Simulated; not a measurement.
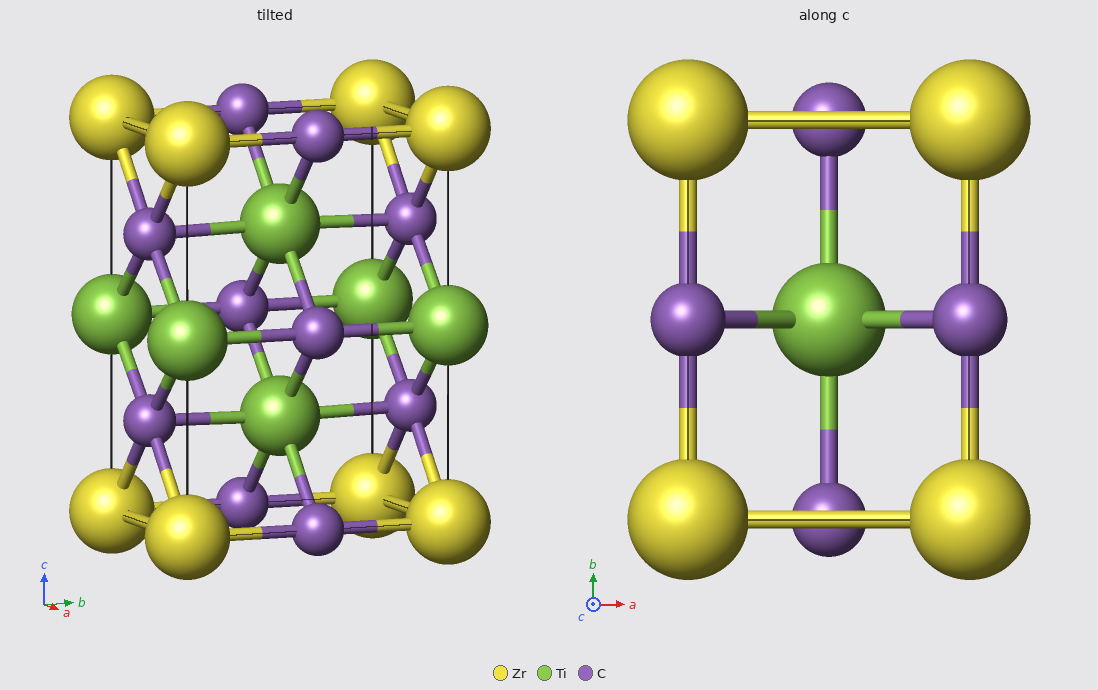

Ball-and-stick representation of a periodic structure, projected slightly off an axis and along the c axis. The frame is the conventional unit cell; atoms at its boundary are shown with their periodic copies.

ZrTi₃C₄, space group Pmmm (No. 47), a = 3.138 Å, b = 4.447 Å, c = 6.275 Å, α = 90.00°, β = 90.00°, γ = 90.00°. The structure was taken from a structure type filled with these elements by a generator (whether the compound takes this form wasn't checked). Earlier steps of the study, as a rule a relaxation of our own, may have changed the cell and positions, so they can lie some per cent off the listed ones. It was run through an electronic-structure code as a DFT input.

This one geometry was computed with an electronic-structure code (DFT, plane waves, PAW) at three levels of theory: PBE, r2SCAN and LDA.

**Which level gives the highest pressure at this volume, and what does that say about its equilibrium volume?**

Highest: PBE (0.0 GPa), which points to the largest equilibrium volume. Lowest, with the smallest volume: LDA (-11.8 GPa). Levels within 0.5 GPa of each other can't be told apart.

**How does the band gap change with the level of theory?**

All levels give a metal.

**Collect the results in a table.**

| level | cutoff (eV) | k-mesh of the run's cell | gap (eV) | pressure (GPa) |
| --- | --- | --- | --- | --- |
| PBE | 420 | 12×8×6 | metal | 0.0 |
| r2SCAN | 500 | 12×8×6 | metal | -0.6 |
| LDA | 420 | 12×8×6 | metal | -11.8 |

Gaps are taken on the k-mesh, the band path or extra points of each run.

Wall times with 8 atoms in the input: LDA single point, 44 s; PBE single point, 44 s; r2SCAN single point, 74 s. They ran on 4 threads of Arm Neoverse V1. Launch command: `dft run input.yaml --threads 4 --pin off --max-ram 8192MiB --backend cpu --events-out ev --progress --plain --runs-dir out`. The times give a sense of scale, and aren't a controlled comparison. The hosts were shared, so the times are rough. The program was a development build.
